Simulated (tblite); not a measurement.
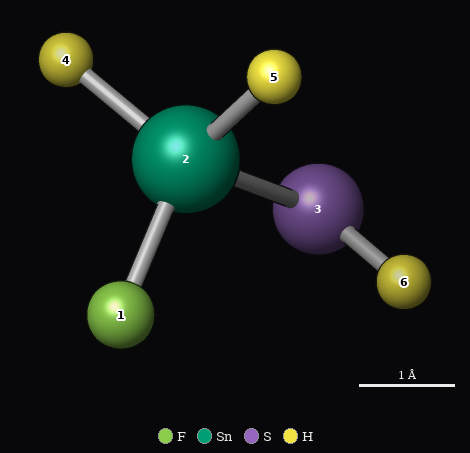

Figure 1. The structure as given in the input (ball-and-stick view, seen at a tilt; atoms are numbered from 1 in the order of the input). Sticks mark near contacts. Bond lengths as drawn: F–Sn 1.91 Å, H–S 1.42 Å, H–Sn 1.73 to 1.75 Å and S–Sn 2.38 Å.

**Run report: SnH₃SF, property calculation**

The run: property calculation of SnH₃SF. Method and program: GFN1-xTB, U-SCC (tblite 0.8.0).

The geometry: force field.

The input (run.py):
```python
# GFN1-xTB single point with population analysis
import json
import numpy as np
from tblite.interface import Calculator

symbols = ["F", "Sn", "S", "H", "H", "H"]
numbers = np.array([9, 50, 16, 1, 1, 1])
positions = np.array([  # bohr
    [-3.562323, 0.053668, 1.354178],
    [-0.705057, -0.054802, -0.839227],
    [2.818149, -1.504222, 1.566772],
    [-1.140828, -2.139548, -3.324784],
    [-0.038361, 2.936823, -2.102320],
    [2.707789, 0.587138, 3.258077],
])

calculator = Calculator("GFN1-xTB", numbers, positions, charge=0, uhf=0)
calculator.set("accuracy", 30)
calculator.set("guess", 1)  # eeq
calculator.set("temperature", 100 * 3.166811563e-6)  # kelvin to hartree
calculator.set("max-iter", 100)
calculator.add("spin-polarization", 1.0)
calculator.add("bond-orders")
calculator.add("molecular-multipoles")
result = calculator.singlepoint()

thr = 0.2
print(f"total energy: {result.get('energy') * 627.5095:.8f} kcal/mol")
eps = np.atleast_2d(result.get("orbital-energies")) * 27.211386
occ = np.atleast_2d(result.get("orbital-occupations"))
filled = occ.sum(axis=0) if eps.shape[0] == 1 else occ[0]
homo = np.nonzero(filled > 0.5)[0].max()
print("  MO   occupation   energy/eV")
for i in range(max(0, homo - 4), min(eps.shape[1], homo + 5)):
    print(f"{i + 1:4d} {filled[i]:10.4f} {eps[0, i]:12.4f}")
mu = result.get("dipole") * 2.541746
print(f"Dipole moment: {np.linalg.norm(mu):.4f} D, components " + " ".join(f"{c:.4f}" for c in mu))
q = result.get("charges")
print("atom     charge    atomic energy/Eh")
for i, (s, e) in enumerate(zip(symbols, result.get("energies"))):
    print(f"{s:<2}{i + 1:<3} {q[i]:9.4f} {e:14.6f}")
bo = result.get("bond-orders")
bo = bo[..., 0] if bo.ndim == 3 else bo
print("Bond orders above {}:".format(thr))
for i in range(len(symbols)):
    for k in range(i):
        if bo[i, k] > thr:
            print(f"  {symbols[k]}{k + 1}-{symbols[i]}{i + 1}  {bo[i, k]:.3f}")
print("traceless quadrupole (xx xy yy xz yz zz, e bohr^2):", np.round(result.get("quadrupole"), 4))
out = {k: np.asarray(result.get(k)).tolist() for k in ("energy", "gradient", "charges", "dipole", "orbital-energies", "orbital-occupations", "bond-orders", "energies", "quadrupole")}
out.update(symbols=symbols, positions=(positions * 0.529177210903).tolist())
json.dump(out, open("results.json", "w"))
```

Hardware: 1 thread of Arm Neoverse N1, 16 GiB of memory available, shared host.

Launched with:
```bash
python run.py
```

The program's output:
```
------------------------------------------------------------
  cycle        total energy    energy error   density error
------------------------------------------------------------
      1     -12.90960149618  -1.2924531E+01   1.3256783E-01
      2     -12.94957113401  -3.9969638E-02   1.0458777E-01
      3     -12.95949956347  -9.9284295E-03   5.5984054E-02
      4     -12.95957236127  -7.2797798E-05   6.7211940E-03
      5     -12.95960045511  -2.8093839E-05   1.4946062E-03
      6     -12.95960278238  -2.3272727E-06   1.6746017E-04
------------------------------------------------------------

 total:                                   0.004 sec
total energy: -8132.27386217 kcal/mol
  MO   occupation   energy/eV
   6     1.0000     -13.7521
   7     1.0000     -13.6515
   8     1.0000     -13.0078
   9     1.0000     -12.5310
  10     1.0000     -11.6424
  11     0.0000      -7.5333
  12     0.0000      -5.0397
  13     0.0000      -4.4850
  14     0.0000      -4.0047
Dipole moment: 2.9655 D, components 2.0926 0.9258 -1.8863
atom     charge    atomic energy/Eh
F 1     -0.3186      -5.165098
Sn2      0.2687      -2.660966
S 3     -0.1499      -3.763907
H 4      0.0416      -0.452076
H 5      0.0307      -0.455765
H 6      0.1275      -0.461790
Bond orders above 0.2:
traceless quadrupole (xx xy yy xz yz zz, e bohr^2): [-5.5177  3.5498  1.8389  7.9138  3.9182  3.6788]
```

Results in brief:

| quantity | value |
| --- | --- |
| outcome | converged |
| total energy | −12.959603 hartree |
| basis functions | 28 |
| largest force | 2.233 eV/Å |
| HOMO | −11.64 eV |
| LUMO | −7.53 eV |
| dipole moment | 2.97 D |
| peak memory | 0.11 GiB |

Remarks:

Settings chosen away from the usual ones: accuracy; etemp; guess; max_iter; spinpol. These settings are looser than, or depart from, a standard set-up, so the numbers are not reference values for this system.

Run time: the tblite run behind this (6 atoms in its input) took 0.2 s of wall time on one thread of Arm Neoverse N1. The machine was shared, so the time is rough.
